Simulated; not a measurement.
# LiBr (model cell, started as zinc blende): phonons and vibrational spectra, part 2 of 3

Wanted: phonon frequencies of LiBr (model cell, started as zinc blende) and what follows from them.

DFT PBEsol, scalar-relativistic, plane waves, PAW.

So far. Step 3 (Relaxing to small forces for the phonons): The forces vanish by symmetry and the pressure is 0.000 GPa, within the tolerances set. The cell now holds 24.48 Å³/atom. The relaxed cell has a = 5.807 Å (conventional setting).

The structure was built from a prototype and need not be the compound's stable phase.

### Step 4. Zone-centre response

The zone centre comes first: it holds the modes that light can see, as far as symmetry allows. The response to a homogeneous field gives the Born charges and the dielectric tensor, and its change with displacement the Raman tensors.

input.yaml reads:

```yaml
crystal:
  lattice:
    - [0.0, 2.9034750099, 2.9034750099]
    - [2.9034750099, 0.0, 2.9034750099]
    - [2.9034750099, 2.9034750099, 0.0]
  atoms:
    - { symbol: Li, position: [0.0, 0.0, 0.0] }
    - { symbol: Br, position: [0.25, 0.25, 0.25] }
kpoints:
  mp_grid: { grid: [8, 8, 8] }
hamiltonian:
  xc: pbesol
scf:
  occupations: { method: fixed }
output:
  eigenvalues: true
phonons:
  method: dfpt
  dielectric: true
  rigid_motions: translations
  raman: true
```

Started as:

```bash
dft run input.yaml --threads 4 --pin off --max-ram 7168MiB --backend cpu --events-out ev --progress --plain --runs-dir out
```

Numbers of over 12 decimals in the logs are rounded to 6 here.

Output:

```text
[...]
Crystal: 2 atoms, lattice volume = 48.954 Å³
Basis set: ecut = 420 eV, 941 PW (Γ), exchange–correlation on 60×60×60 points (8 copies of the dense FFT grid, shifted against one another)
Bands: 9, of which v1, the nominal top of the filled ones, is band 5 counted from 1 (4 counted from 0)
Symmetry: 24 space group operations
k-points: 95 of 512 (irreducible under 4 space group operations, time reversal used)
[...]
SCF iter   1: F=—  HF=-2942.552809 eV  |F-HF|=—  |Δ(HF+E_count)|=         —  Δρ=1.60e-3  dr2=1.30e-3  ethr=1.77e-3  ⟨swp⟩=5.1  Hψ=5359  notcnv=0  defer=172
[...]
SCF iter   7: F=-2942.552273 eV  HF=-2942.552273 eV  |F-HF|=1.82e-12  |Δ(HF+E_count)|=  5.38e-10  Δρ=1.09e-7  dr2=2.56e-12  ethr=1.00e-12  ⟨swp⟩=6.9  Hψ=3578  notcnv=0
SCF 1 converged in 7 iterations: F = -2942.552273 eV  dr2 = 2.56e-12
[...]
DFPT response loops at Γ: preconditioner auto → none (the input reference at scf.mixing.eps_inf says where Resta's filter doesn't serve); β = 0.50; Broyden in place of MSR1
── the response to a field inside a basis, on 8×8×8 k-points: an SCF that follows is theirs, and a resumed run solves both again ──
Bands: 6, of which v1, the nominal top of the filled ones, is band 5 counted from 1 (4 counted from 0)
k-points: 60 of 512 (irreducible under 6 space group operations, time reversal used)
[...]
Eigensolver: Dense (60 Hₖ)
SCF iter   1: F=—  HF=-2942.551879 eV  |F-HF|=—  |Δ(HF+E_count)|=         —  Δρ=4.39e-5  dr2=1.54e-7  ethr=1.00e-1
[...]
SCF iter   4: F=-2942.551881 eV  HF=-2942.551881 eV  |F-HF|=8.19e-12  |Δ(HF+E_count)|=  2.09e-11  Δρ=1.82e-7  dr2=6.47e-12  ethr=2.33e-12
SCF 1 converged in 4 iterations: F = -2942.551881 eV  dr2 = 6.47e-12
[...]
SCF converged after 7 iterations
Free energy (F): -2942.552273 eV
[...]
Internal energy: -2942.552273 eV  (E = F + TS)
E sigma→0 (E₀):  -2942.552273 eV
Fermi energy:    0.262635 eV
[...]
--- Band table (eV; the first three rows and the last of 95) ---
[...]
--- Phonons (Γ-DFPT): 2 representative perturbations + reference, on 95 of 512 k-points (Σ response iterations 6) ---
  k mesh reduced under 4 symmetry operations, with k and −k counted as one. Each operation leaves every solved perturbation unchanged. A smaller set is not considered because the run solves the response to a homogeneous field
  ASR residual: 1.140e-4 → 0.000e0 eV/Å²; symmetrization residual: 6.241e-7 eV/Å²
  ASR residual per site (eV/Å²): 9.05e-6 1.14e-4
  Γ frequencies (cm⁻¹): 0.00 0.00 0.00 291.40 291.40 291.40
  ε∞ (high-frequency dielectric tensor):
        2.840512     0.000000    -0.000000
       -0.000000     2.840512    -0.000000
        0.000000    -0.000000     2.840512
  ε⁰ (static dielectric tensor: ions relaxed, cell fixed):
        4.758927     0.000000     0.000000
        0.000000     4.758927    -0.000000
        0.000000    -0.000000     4.758927
  ε⁰ − ε∞ (ionic part):
        1.918414     0.000000     0.000000
        0.000000     1.918414    -0.000000
        0.000000    -0.000000     1.918414
  softest optical mode at Γ: 291.40 cm⁻¹; the repairs (sum rule, projections) moved no ω² at Γ by more than (0.73 cm⁻¹)²
  Born effective charges Z* (e; rows j = field, columns β = displacement):
    site 0:
         1.01728   -0.00000    0.00000
         0.00000    1.01728   -0.00000
         0.00000   -0.00000    1.01728
    site 1:
        -1.01728    0.00000   -0.00000
        -0.00000   -1.01728    0.00000
        -0.00000    0.00000   -1.01728
  Z* charge neutrality: 9.771e-6 e pre-enforcement
  k-mesh period / interband length: 32.8 Å / 1.46 Å = 22.51 at k = (0.0000, 0.0000, 0.0000), direct gap 4.856 eV — 14 or more, which is no proof of convergence
  Raman tensors (in the event stream and the table raman_tensors.tsv): an entry may err by 3.8e-4 Å², one of the second-order susceptibility by 4.1e-4 pm/V (basis, points and sum rule); their sum over the sites missed zero by 1.235e-5 Å² ahead of its enforcement
  optical modes at Γ without the LO–TO term, one row a degenerate level:
      ω (cm⁻¹)  modes    IR ((D/Å)²/amu)  static Raman (Å⁴/amu)  depolarisation
        291.40      3            11.2170                 3.5871           0.750
  optical modes at Γ + LO–TO along q̂ = [1.0000, 0.0000, 0.0000]:
      ω (cm⁻¹)  modes    IR ((D/Å)²/amu)  static Raman (Å⁴/amu)  depolarisation
        291.40      2             7.4780                 2.3914           0.750
        377.18      1             3.7390                 0.9460           0.750
  optical modes at Γ + LO–TO along q̂ = [0.0000, 1.0000, 0.0000]:
      ω (cm⁻¹)  modes    IR ((D/Å)²/amu)  static Raman (Å⁴/amu)  depolarisation
        291.40      2             7.4780                 2.3914           0.750
        377.18      1             3.7390                 0.9460           0.750
  optical modes at Γ + LO–TO along q̂ = [0.0000, 0.0000, 1.0000]:
      ω (cm⁻¹)  modes    IR ((D/Å)²/amu)  static Raman (Å⁴/amu)  depolarisation
        291.40      2             7.4780                 2.3914           0.750
        377.18      1             3.7390                 0.9460           0.750
```

Elapsed: 26 s, on 4 threads of Arm Neoverse V2, shared host; peak memory 0.35 GiB; 95 s of CPU time.

In the SCF lines HF is the Harris–Foulkes energy and dr2 the Hartree energy of the density residual, in eV; the loop may stop once dr2 is under the threshold and the program's other checks hold. Hψ counts applications of the Hamiltonian.

This step gave:

```
sum-rule residual before enforcement                    : 1.14e-4 eV/Å²
miss of the charge sum rule                             : 9.77e-6 e
point group                                             : -43m
highest optical mode at the zone centre (no LO-TO term) : 291.4 cm⁻¹
lowest optical zone-centre mode                         : 291.4 cm⁻¹
mean high-frequency dielectric constant                 : 2.841
largest Born charge (third of the trace)                : 1.017 e
mean static dielectric constant                         : 4.759
top of the zone-centre spectrum with the field          : 377.2 cm⁻¹
```

Without the LO-TO term. Patterns of degenerate modes are one choice out of their space. Modes at Γ, with each element's share of the kinetic energy:

| mode | frequency (cm⁻¹) | symmetry | Li % | Br % |
| --- | --- | --- | --- | --- |
| 1 | 0.0 | acoustic | 8 | 92 |
| 2 | 0.0 | acoustic | 8 | 92 |
| 3 | 0.0 | acoustic | 8 | 92 |
| 4 | 291.4 | T2 | 92 | 8 |
| 5 | 291.4 | T2 | 92 | 8 |
| 6 | 291.4 | T2 | 92 | 8 |

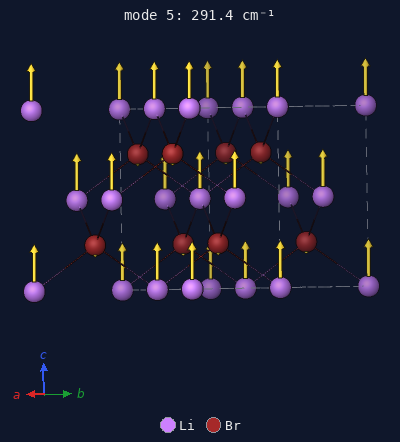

Displacement patterns of mode 5 at Γ; arrows are exaggerated. Bonds to atoms that aren't drawn are left out. 2×1×1 conventional cells are drawn. Some periodic images of atoms are drawn too.

Optical modes at the zone centre, without and with the macroscopic field of the longitudinal modes; each column is sorted by frequency, so a row need not hold one and the same mode. Modes with and without the field, by row:

| rank among optical modes | no field (cm⁻¹) | q along (1, 0, 0) (cm⁻¹) |
| --- | --- | --- |
| 1 | 291.4 | 291.4 |
| 2 | 291.4 | 291.4 |
| 3 | 291.4 | 377.2 |

Born charge (rows field, columns displacement) (e), principal values of the symmetric part by kind of site:

| atom | atoms with these values | low | middle | high | mean |
| --- | --- | --- | --- | --- | --- |
| Li1 | 1 | 1.02 | 1.02 | 1.02 | 1.02 |
| Br2 | 1 | -1.02 | -1.02 | -1.02 | -1.02 |

In full for Br2:

```
-1.02  0.00  0.00
 0.00 -1.02  0.00
 0.00  0.00 -1.02
```

High-frequency dielectric tensor:

```
2.84 0.00 0.00
0.00 2.84 0.00
0.00 0.00 2.84
```

Static dielectric tensor (ions relaxed, fixed cell):

```
4.76 0.00 0.00
0.00 4.76 0.00
0.00 0.00 4.76
```

Transverse modes. Lines of the infrared spectrum (strongest = 100):

| position (cm⁻¹) | label | relative intensity |
| --- | --- | --- |
| 291 | T2 | 100 |

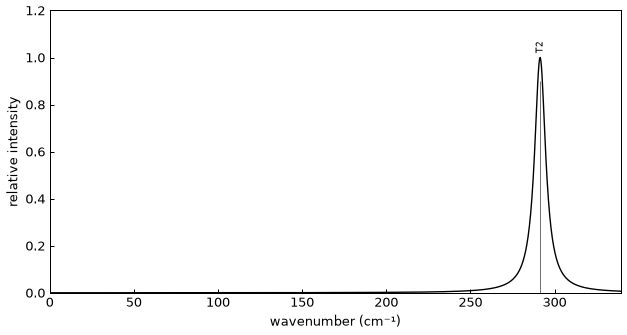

The infrared spectrum, broadened with Lorentzians of width 8 cm⁻¹; bars mark the lines.

Activity x (w_L - w)^4 (n + 1)/w, 532 nm, 300 K; modes without the macroscopic field alone. Lines of the Raman spectrum (strongest = 100):

| position (cm⁻¹) | label | relative intensity |
| --- | --- | --- |
| 291 | T2 | 100 |

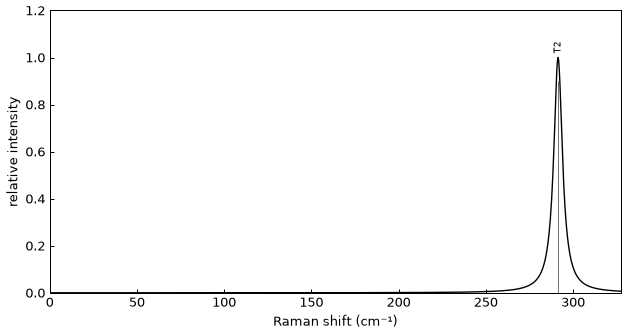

The Raman spectrum, broadened with Lorentzians of width 6 cm⁻¹; bars mark the lines.

Static second-order susceptibility (pm/V), twice the coefficient d of second-harmonic generation. Second order susceptibility, by row:

| field along | xx | yy | zz | yz | xz | xy |
| --- | --- | --- | --- | --- | --- | --- |
| x | 0 | 0 | 0 | -0.65 | 0 | 0 |
| y | 0 | 0 | 0 | 0 | -0.65 | 0 |
| z | 0 | 0 | 0 | 0 | 0 | -0.65 |

Before it was imposed, the acoustic sum rule was missed by 1.1e-4 eV/Å² and the charge sum rule by 9.8e-6 e. Small misses are needed for a sound result but don't prove that mesh and cutoff are converged. The lowest optical mode is real, 291 cm⁻¹.

### Step 5. Response at finite wavevector

Stability and thermal properties need the whole zone. Linear response on a 4×4×4 q mesh gives force constants as far as a supercell of that size would, and the tensors from the zone-centre run are typed in so that the long-range dipole term is interpolated apart.

input.yaml, the sections that differ from step 4:

```yaml
phonons:
  method: dfpt
  qmesh: [4, 4, 4]
  temperatures: { t_max: 1000, t_step: 50 }
  qpath:
    path:
      - [[0.0, 0.0, 0.0], [-0.5, -0.5, 0.0], [-0.375, -0.375, 0.25]]
      - [[-0.375, 0.0, 0.375], [0.0, 0.0, 0.0], [0.0, 0.0, 0.5], [-0.5, -0.25, 0.25], [-0.5, -0.5, 0.0]]
    npoints: 10
  non_analytic_term:
    high_frequency_dielectric_tensor: [[2.8405, 0.0, 0.0], [0.0, 2.8405, 0.0], [0.0, 0.0, 2.8405]]
    born_effective_charges:
      - { species: Li, tensor: [[1.0173, 0.0, 0.0], [0.0, 1.0173, 0.0], [0.0, 0.0, 1.0173]] }
      - { species: Br, tensor: [[-1.0173, 0.0, 0.0], [0.0, -1.0173, 0.0], [0.0, 0.0, -1.0173]] }
    source: "zone-centre run at this cell"
# crystal, kpoints, hamiltonian, scf, output: as in step 4
```

Output:

```text
Warning: phonons: the dynamical matrix that this run interpolates holds no multipole term above the dipole-dipole one, and a site of this crystal is no centre of inversion, so its interpolated transverse optical and acoustic branches and sound speeds can stay off near Gamma, and the density of states and the thermodynamics with them. What a run solves at a wave vector of phonons.qpoints, Gamma apart, where the deck admits one, is free of this, and under fd what a larger phonons.supercell samples
[...]
Crystal: 2 atoms, lattice volume = 48.954 Å³
Basis set: ecut = 420 eV, 941 PW (Γ), exchange–correlation on 60×60×60 points (8 copies of the dense FFT grid, shifted against one another)
Bands: 9, of which v1, the nominal top of the filled ones, is band 5 counted from 1 (4 counted from 0)
Symmetry: 24 space group operations
k-points: 29 of 512 (time reversal used)
[...]
SCF iter   1: F=—  HF=-2942.552809 eV  |F-HF|=—  |Δ(HF+E_count)|=         —  Δρ=1.60e-3  dr2=1.30e-3  ethr=1.77e-3  ⟨swp⟩=5.2  Hψ=1630  notcnv=0  defer=48
[...]
SCF iter   7: F=-2942.552273 eV  HF=-2942.552273 eV  |F-HF|=4.55e-13  |Δ(HF+E_count)|=  5.49e-10  Δρ=1.10e-7  dr2=2.65e-12  ethr=1.00e-12  ⟨swp⟩=7.1  Hψ=1739  notcnv=0
SCF 1 converged in 7 iterations: F = -2942.552273 eV  dr2 = 2.65e-12
[...]
NSCF: frozen V_eff on 29 k-points
[...]
DFPT response loops at q = (0, 0, 0) (fractional): preconditioner auto → none (the input reference at scf.mixing.eps_inf says where Resta's filter doesn't serve); β = 0.50; Broyden in place of MSR1
[...]
SCF converged after 7 iterations
Free energy (F): -2942.552273 eV
[...]
Internal energy: -2942.552273 eV  (E = F + TS)
E sigma→0 (E₀):  -2942.552273 eV
Fermi energy:    0.262635 eV
[...]
--- Band table (eV; the first three rows and the last of 29) ---
[...]
--- Phonons (Γ-DFPT): 2 representative perturbations + reference (Σ response iterations 6) ---
  ASR residual: 1.184e-4 → 0.000e0 eV/Å²; symmetrization residual: 5.846e-7 eV/Å²
  ASR residual per site (eV/Å²): 8.85e-6 1.18e-4
  Γ frequencies (cm⁻¹): 0.00 0.00 0.00 291.40 291.40 291.40
--- Phonons (arbitrary-q DFPT): 8 irreducible q on the 4×4×4 mesh ---
  q = [0.0000, 0.0000, 0.0000] (star 1, of the zone-centre solve; hermiticity 5.86e-7, symmetrization 5.62e-13): -0.00 0.00 0.00 291.40 291.40 291.40
  q = [0.0000, 0.0000, 0.2500] (star 8, 2 solved perturbations on 288 of 512 k-point pairs; hermiticity 2.75e-7, symmetrization 3.46e-13): 29.12 29.12 77.59 290.32 290.32 366.01
[...]
q = [0.0000, 0.2500, 0.2500] (star 6, 4 solved perturbations in 528 linear systems a pass and spin channel, the states on 164 of 512 k-point pairs; hermiticity 2.26e-7, symmetrization 8.67e-14): 44.39 44.39 77.33 288.00 288.00 372.72
[...]
sum rule: each row above includes the acoustic sum rule's correction from the zone centre's row sums; it moved no ω² by more than (0.63 cm⁻¹)²
  mesh force constants: q→R imaginary residual 1.70e-18; ASR residual 1.184e-4 → 0.000e0 eV/Å²; symmetrization residual 1.776e-15 eV/Å²
  interpolated dispersion: 63 rows × 6 modes
  density of states and harmonic sums: on the 20×20×20 q-mesh, interpolated from the force constants of a 4×4×4 supercell (with the dipole–dipole term of supplied tensors)
  largest difference from the sums on the solved wave vectors: F 1.30e-2 eV, S 1.70e-5 and C_V 3.99e-6 eV/K
  zero-point energy: 0.070662 eV/cell   skipped modes (ω ≤ 0): 3   left out of the sums: 6.25e-5 of the cell's modes: C_V's classical limit lies that fraction below 3 k_B per atom; for a crystal, a wire or a layer, F and S can be off by more, and a phonons.interpolated_qmesh denser along its periods is the remedy for the sampling
```

Elapsed: 38 s, on 4 threads; peak memory 0.47 GiB; 2.4 min of CPU time.

This step gave:

```yaml
sum_rule_residual_before_enforcement: 1.18e-4 eV/Å²
lowest_frequency_on_the_path: 0 cm⁻¹
highest_frequency_on_the_path_or_at_a_solved_wavevector: 377.2 cm⁻¹
mean_frequency: 190 cm⁻¹
debye_temperature_second_moment: 422 K
logarithmic_mean_frequency: 140.1 cm⁻¹
lowest_mode_on_the_q_mesh_acoustic_modes_at_gamma_apart: 29.12 cm⁻¹
zero_point_energy_per_atom: 35.33 meV
heat_capacity_at_300_k: 22.72 J/(mol atoms K)
vibrational_entropy_at_300_k: 36.04 J/(mol atoms K)
edges_of_the_widest_gap_between_branches_on_path_and_mesh: 112.1, 285 cm⁻¹
```

Frequencies (cm⁻¹) solved at each irreducible wavevector; negative means imaginary. Frequencies by wavevector, by row:

| q in reciprocal lattice units | star | mode 1 | mode 2 | mode 3 | mode 4 | mode 5 | mode 6 |
| --- | --- | --- | --- | --- | --- | --- | --- |
| 0 0 0 | 1 | 0 | 0 | 0 | 291.4 | 291.4 | 291.4 |
| 0 0 0.25 | 8 | 29.1 | 29.1 | 77.6 | 290.3 | 290.3 | 366 |
| 0 0 -0.5 | 4 | 39.8 | 39.8 | 112.1 | 289.9 | 289.9 | 353.4 |
| 0 0.25 0.25 | 6 | 44.4 | 44.4 | 77.3 | 288 | 288 | 372.7 |
| 0 0.25 -0.5 | 24 | 52.4 | 70.2 | 104 | 287.2 | 293.4 | 350.7 |
| 0 0.25 -0.25 | 12 | 42.3 | 71.2 | 95.9 | 289.1 | 295.9 | 346.9 |
| 0 -0.5 -0.5 | 3 | 60.7 | 60.7 | 111.7 | 285 | 285 | 369.1 |
| 0.25 -0.5 -0.25 | 6 | 73.6 | 74.8 | 103.8 | 285.1 | 301.6 | 338.3 |

Interpolated from a 4×4×4 q mesh, with the LO-TO term (at Γ the limit along the path; where Γ stands inside the path, tables give the limit on arrival). The phonon branches at the labelled points (cm⁻¹):

| point | branch 1 | branch 2 | branch 3 | branch 4 | branch 5 | branch 6 |
| --- | --- | --- | --- | --- | --- | --- |
| Γ | 0 | 0 | 0 | 291 | 291 | 377 |
| X | 61 | 61 | 112 | 285 | 285 | 369 |
| U | 55 | 81 | 106 | 287 | 292 | 349 |
| jump to K | 55 | 81 | 106 | 287 | 292 | 349 |
| Γ | 0 | 0 | 0 | 291 | 291 | 377 |
| L | 40 | 40 | 112 | 290 | 290 | 353 |
| W | 74 | 75 | 104 | 285 | 302 | 338 |
| X | 61 | 61 | 112 | 285 | 285 | 369 |

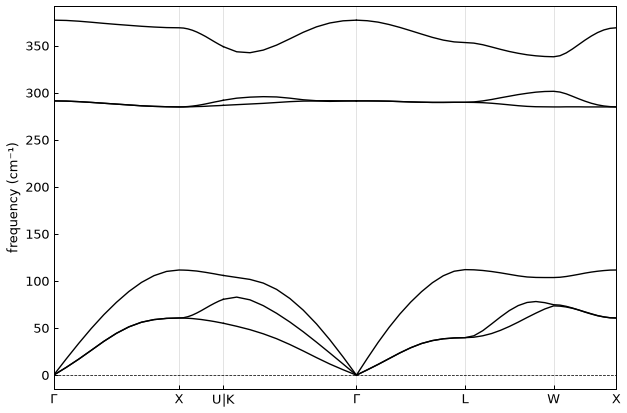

Phonon branches along the path.

The phonon density of states has structure finer than the step of the table below, so its rows give means over 20 cm⁻¹, whole bins alone (the curve runs from 2.5 to 378 cm⁻¹). Peaks (cm⁻¹: height): 57.5: 0.0564, 102.5: 0.0641, 287.5: 0.193, 347.5: 0.0419.

Tetrahedra on a 20×20×20 mesh, mean over bins of 5 cm-1. Interpolated from a 4×4×4 q mesh. Phonon density of states against wavenumber; means over each step:

| wavenumber (cm⁻¹) | phonon density of states (1/cm⁻¹/cell) |
| --- | --- |
| 20 | 0.00610 |
| 40 | 0.0331 |
| 60 | 0.0482 |
| 80 | 0.0235 |
| 100 | 0.0346 |
| 120 | 0.00413 |
| 140 | 0 |
| 160 | 0 |
| 180 | 0 |
| 200 | 0 |
| 220 | 0 |
| 240 | 0 |
| 260 | 0 |
| 280 | 0.0470 |
| 300 | 0.0530 |
| 320 | 0 |
| 340 | 0.0193 |
| 360 | 0.0270 |

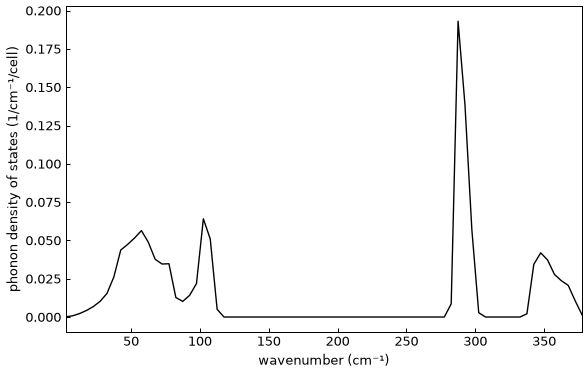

Phonon density of states, plotted against wavenumber.

The partial phonon density of states has structure finer than the step of the table below, so its rows give means over 25 cm⁻¹, whole bins alone (the curve runs from -10 to 398 cm⁻¹). Peaks (cm⁻¹: height): Br 59.3: 0.0510, 105.5: 0.0607, 290.3: 0.0114; Li 290.3: 0.148, 346.7: 0.0399.

Phonopy on the run's constants, 17x17x17 mesh, Gaussian sigma 2.9 cm-1. Interpolated from a 4×4×4 q mesh. The partial phonon density of states by wavenumber; means over each step; values in 1/cm⁻¹/cell:

| wavenumber (cm⁻¹) | Br | Li |
| --- | --- | --- |
| 25 | 0.00977 | 8.1e-4 |
| 50 | 0.0434 | 0.00328 |
| 75 | 0.0283 | 0.00176 |
| 100 | 0.0308 | 4.0e-4 |
| 125 | 0.00104 | 5.5e-6 |
| 150 | 0 | 0 |
| 175 | 0 | 0 |
| 200 | 0 | 0 |
| 225 | 0 | 0 |
| 250 | 0 | 0 |
| 275 | 0.00166 | 0.0212 |
| 300 | 0.00387 | 0.0533 |
| 325 | 1.9e-6 | 6.5e-4 |
| 350 | 4.0e-4 | 0.0298 |
| 375 | 3.7e-4 | 0.00876 |

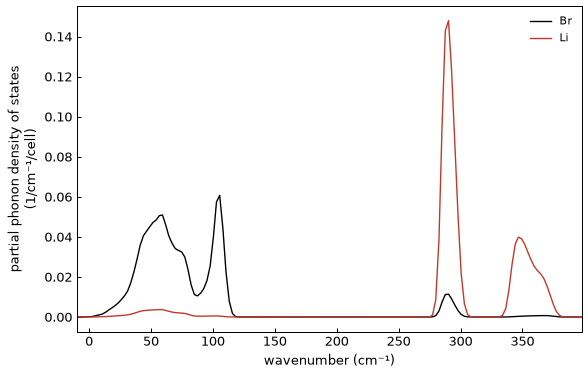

Partial phonon density of states, plotted against wavenumber.

[end of part 2 of 3]

[Logs are printed without paths, hosts, clocks, repeated set-up lines and the standing remarks that a program may print on its own settings, such as how far it seeks lower states.]

[Hosts, paths, dates, database ids (printed as entryN), source tags and the programs' standing remarks are cut or masked in the printed files.]
